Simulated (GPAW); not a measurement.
# Collinear magnetic orders of free-standing triangular Ni monolayer, spacing 2.629 A with GPAW

A self-consistent run ends on one state, which hangs on the start. Several orders of free-standing triangular Ni monolayer, spacing 2.629 A are started in GPAW and their energies compared.

Method: revPBE; plane waves with GPAW's PAW setups, scalar-relativistic, in GPAW 26.7.0.

### 1. Set-up

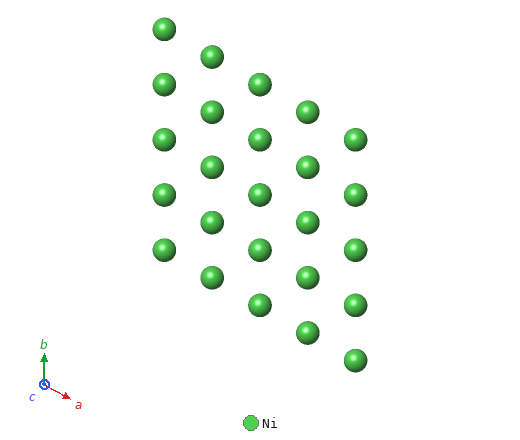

Start, viewed from above; nickel green. 4×4×1 cells are drawn. Some periodic images of atoms are drawn too.

The cell holds 1 atom: 1 Ni. Its edges and angles: a = 2.629 Å, b = 2.629 Å, c = 14.000 Å, α = 90.0°, β = 90.0°, γ = 120.0°. model lattice. Vacuum lies along c.

As a file:

```cif
data_structure
_symmetry_space_group_name_H-M 'P 1'
_symmetry_Int_Tables_number 1
_cell_length_a 2.6290
_cell_length_b 2.6290
_cell_length_c 14.0000
_cell_angle_alpha 90.000
_cell_angle_beta 90.000
_cell_angle_gamma 120.000
_cell_volume 83.80
loop_
_atom_site_label
_atom_site_type_symbol
_atom_site_fract_x
_atom_site_fract_y
_atom_site_fract_z
_atom_site_occupancy
Ni1 Ni 0.00000 0.00000 0.50000 1
```

### 2. Run 1 (ferro +)

The parallel start comes first: it fits the smallest cell, keeps the most symmetry and shows whether parallel moments form.

order1.py reads:

```python
import json
import numpy as np
from ase import Atoms
from ase.parallel import paropen, parprint
from gpaw import GPAW

atoms = Atoms(['Ni'],
    cell=[[2.629, 0.0, 0.0],
         [-1.3145, 2.276781, 0.0],
         [0.0, 0.0, 14.0]],
    scaled_positions=[[0.0, 0.0, 0.5]],
    pbc=True,
    magmoms=[1.0])
atoms.calc = GPAW(mode={'name': 'pw', 'ecut': 550},
    xc='revPBE',
    kpts={'size': (12, 12, 1), 'gamma': True},
    occupations={'name': 'fermi-dirac', 'width': 0.1},
    convergence={'density': 1e-05, 'energy': 1e-05},
    maxiter=200,
    symmetry={'tolerance': 1e-4},
    txt='order1.txt')
e = atoms.get_potential_energy(force_consistent=True)
res = {'free_energy': e, 'energy_sigma0': atoms.get_potential_energy(), 'fermi_energy': atoms.calc.get_fermi_level()}
res['moments'] = atoms.get_magnetic_moments().tolist()
res['total'] = atoms.get_magnetic_moment()
parprint('site moments (muB):', np.round(res['moments'], 3))
parprint(f"total moment: {res['total']:.3f} muB")
parprint(f'free energy: {e:.6f} eV')
atoms.calc.write('order1.gpw')
with paropen('results.json', 'w') as f:
    json.dump(res, f)
```

The run is started by

```
> OMP_NUM_THREADS=1 python3 order1.py > order1.log
```

Numbers of over 12 decimals in the logs are rounded to 6 here.

The program printed:

```text
site moments (muB): [0.935]
total moment: 0.851 muB
free energy: -5.541747 eV

--- order1.txt ---
Input parameters:
  mode=PW(ecut=550),
  convergence={'density': 1e-05, 'energy': 1e-05},
  kpts=MonkhorstPack(size=(12, 12, 1), gamma=True),
  maxiter=200,
  occupations=Occupations(name='fermi-dirac', width=0.1),
  symmetry=Symmetry(tolerance=0.0001),
  xc=XC(name='revPBE')

Diagonalizing LCAO Hamiltonian
Converting LCAO to pw mode

       Ni

Atoms  # Å, Bohr magnetons
|   | symbol |        x |        y |        z |    initial magnetic moments |
|---|--------|----------|----------|----------|-----------------------------|
| 0 |     Ni | 0.000000 | 0.000000 | 7.000000 | ( 0.0000,  0.0000,  1.0000) |

Unit cell  # Å
| periodic |         x |        y |         z |   lengths |     angles |
|----------|-----------|----------|-----------|-----------|------------|
|      yes |  2.629000 | 0.000000 |  0.000000 |  2.629000 |  90.000000 |
|      yes | -1.314500 | 2.276781 |  0.000000 |  2.629000 |  90.000000 |
|      yes |  0.000000 | 0.000000 | 14.000000 | 14.000000 | 119.999998 |

Number of symmetries: 24

BZ-sampling:
  Number of BZ points: 144
  Number of IBZ points: 19

  Monkhorst-Pack size: [12, 12, 1]
  Monkhorst-Pack shift: [0.041667, 0.041667, 0.0]

K-points  # in reciprocal-cell coordinates
|     |                                coordinates |     weight |
|-----|--------------------------------------------|------------|
|   0 | ( -0.00000000,  -0.00000000,   0.00000000) | 0.00694444 |
|   1 | (  0.08333333,  -0.00000000,   0.00000000) | 0.04166667 |
|   2 | (  0.16666667,  -0.08333333,   0.00000000) | 0.04166667 |
|   3 | (  0.16666667,  -0.00000000,   0.00000000) | 0.04166667 |
|   4 | (  0.25000000,  -0.08333333,   0.00000000) | 0.08333333 |
|   5 | (  0.25000000,  -0.00000000,   0.00000000) | 0.04166667 |
|   6 | (  0.33333333,  -0.16666667,   0.00000000) | 0.04166667 |
|   7 | (  0.33333333,  -0.08333333,   0.00000000) | 0.08333333 |
|   8 | (  0.33333333,  -0.00000000,   0.00000000) | 0.04166667 |
|   9 | (  0.33333333,   0.33333333,   0.00000000) | 0.01388889 |
| ... |                                            |            |
|  18 | (  0.50000000,   0.50000000,   0.00000000) | 0.02083333 |

Plane wave coefficients: 2481
Cutoff: 550.0 eV

Spin-components: 2 (collinear spins)
Bands:           12
Projectors:      6
Spin-degeneracy: 1
Datatype:        complex128

Parallelization:
  kpt:    1
  domain: 1
  band:   1

Density:
  Valence electrons: 16.0
  Components: 2
  Grid points: [15 15 80]
  Charge: 0.0  # |e|

Potential:
  Grid points: [15 15 80]

species:
  Ni:
    name:    Nickel
    Z:       28.0
    valence: 16
    core:    12
    charge:  0.0  # [|e|]
    compensation charges:
      type: gauss
      rc: 0.36  # [Å]
      lmax: 2
    cutoffs:
      filter: 2.14  # [Å]
      core: 1.98  # [Å]
    projectors
    | kind |    occ | energy [eV] | rcut [Å] |
    |------|--------|-------------|----------|
    |   4s |  2.000 |      -5.570 |    1.164 |
    |   3p |  6.000 |     -71.384 |    1.207 |
    |   4p |  0.000 |      -1.198 |    1.207 |
    |   3d |  8.000 |      -8.815 |    1.138 |
    |    s |        |      21.642 |    1.164 |
    |    d |        |      18.396 |    1.138 |

    Using partial waves for Ni as LCAO basis

Reference energy: -41371.975667  # eV

eigensolver:
  PPCG
  Converge bands: occupied
  niter=2

density mixing:
  MSR1-Mixer
  Pratt-step length: 0.05
  Maximum mixing coefficient: 0.75
  Old densities: 10
  SVD Regularization: 0.005
  Good broyden scale: 1.0
  Trust region scale: 1.0
  Backstep threshold: 4.0
  History deletion threshold: 6.0
  Fourier metric: weight=20.0, sigma=0.015

occupation numbers:
  Fermi-Dirac:
    width: 0.1000  # eV

poisson solver:
  ecut: 4400.0  # eV

xc functional:
  name: revPBE with 2 nearest neighbor stencil

convergence criteria:
- Maximum integral of absolute [dens]ity change: 1e-05 electrons / valence electron
- Maximum [total energy] change in last 3 cyles: 1e-05 eV / valence electron
- Maximum integral of absolute [eigenst]ate change: 4e-08 eV^2 / valence electron
maximum number of iterations: 200

SCF iterations
|iter     |      energy | eigst |  dens |  magmom |
|---------|-------------|-------|-------|---------|
|iter:   1|       0s |   -6.068255 | +0.24 |       |  +1.0009|
|iter:   2|       1s |   -5.770968 | -1.00 | -1.01 |  +0.9868|
|iter:   3|       1s |   -5.472426 | -1.30 | -1.17 |  +0.9671|
|iter:   4|       2s |   -5.471396 | -2.40 | -1.63 |  +0.9379|
|iter:   5|       3s |   -5.481149 | -2.31 | -1.75 |  +0.8810|
|iter:   6|       4s |   -5.484898 | -3.19 | -2.19 |  +0.8695|
|iter:   7|       5s |   -5.493953 | -3.07 | -2.32 |  +0.8448|
|iter:   8|       5s |   -5.496581 | -3.80 | -2.53 |  +0.8459|
|iter:   9|       6s |   -5.499478 | -3.82 | -2.71 |  +0.8501|
|iter:  10|       7s |   -5.500128 | -4.65 | -3.52 |  +0.8512|
|iter:  11|       7s |   -5.499880 | -5.46 | -3.79 |  +0.8515|
|iter:  12|       8s |   -5.500017 | -5.98 | -3.92 |  +0.8515|
|iter:  13|       9s |   -5.500104 | -6.32 | -4.39 |  +0.8516|
|iter:  14|      10s |   -5.500116c| -7.16 | -4.89 |  +0.8515|
|iter:  15|      10s |   -5.500115c| -7.70c| -5.47c|  +0.8514|

Converged in 15 steps
Energy contributions relative to reference atoms: (reference = -41371.975667)

Energy contributions:
  Kinetic:           3.101271
  Coulomb:          -2.224165
  Zero:              0.121178
  External:          0.000000
  Xc:               -6.456767
  Entropy:          -0.083265
  Spinorbit:         0.000000
  ----------------------------
  Free energy:      -5.541747
  Extrapolated:     -5.500115

dipole moment: (-2.652140, -4.593642, 0.000002)  # |e|*Ang

Total magnetic moment: (0.000000, 0.000000, 0.851446)

Local magnetic moments
|        x |        y |        z |
|----------|----------|----------|
| 0.000000 | 0.000000 | 0.935328 |  # Ni   0

Fermi level: -3.229
Eigenvalues  # (at kpt = [-0.000, -0.000, 0.000])
| band index |      eig [eV] | occ [0-1] |      eig [eV] | occ [0-1] |
|------------|---------------|-----------|---------------|-----------|
|          0 |       -66.983 |     1.000 |       -65.870 |     1.000 |
|          1 |       -66.983 |     1.000 |       -65.870 |     1.000 |
|          2 |       -66.703 |     1.000 |       -65.575 |     1.000 |
|          3 |        -8.212 |     1.000 |        -8.241 |     1.000 |
|          4 |        -5.037 |     1.000 |        -4.254 |     1.000 |
|          5 |        -5.037 |     1.000 |        -4.156 |     1.000 |
|          6 |        -4.728 |     1.000 |        -4.156 |     1.000 |
|          7 |        -4.206 |     1.000 |        -2.913 |     0.041 |
|          8 |        -4.206 |     1.000 |        -2.913 |     0.041 |
|          9 |        -1.957 |     0.000 |        -2.089 |     0.000 |
|         10 |         1.419 |     0.000 |         1.367 |     0.000 |
|         11 |         2.436 |     0.000 |         2.350 |     0.000 |

No gap
No difference between direct/indirect transitions
```

Run time: 13 s. Hardware: 1 MPI rank of Intel Xeon 6975P-C (Granite Rapids), shared host; peak memory 0.19 GiB.

Spin moment in the augmentation sphere by atom:

```tsv
atom	spin moment in the augmentation sphere (μB)
Ni1	0.935
```

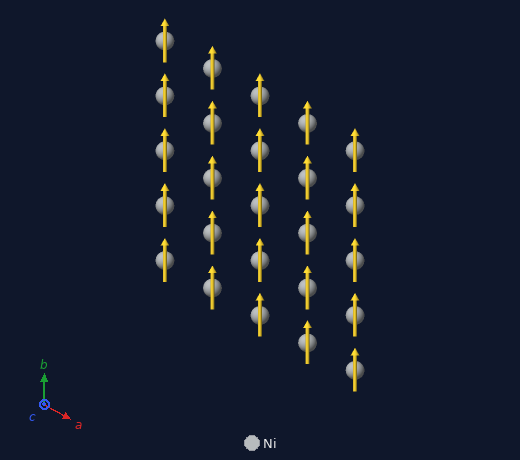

Spin moment in the augmentation sphere as arrows, the longest 0.935 μB. Up and down stand for the sign. Arrows give size and sign along the axis of quantisation, drawn up and down the page. 4×4×1 cells are drawn. Some periodic images of atoms are drawn too.

Read from the output:

* magnetization: 0.8514 μB
* final state: ferromagnetic

After 15 cycles the largest moment stands at 0.935 μB.

(Continued in part 2 of 2.)

[Logs and program files are shortened in this print: banners, set-up blocks, solver, clock and traceback lines can be left out without a mark of their own.]

[Logs are printed without paths, hosts, clocks, repeated set-up lines and the standing remarks that a program may print on its own settings, such as how far it seeks lower states.]

[Hosts, paths, dates, database ids (printed as entryN), source tags and the programs' standing remarks are cut or masked in the printed files.]

[Where a cell is said to come from a database of computed structures, the database is the Materials Project.]
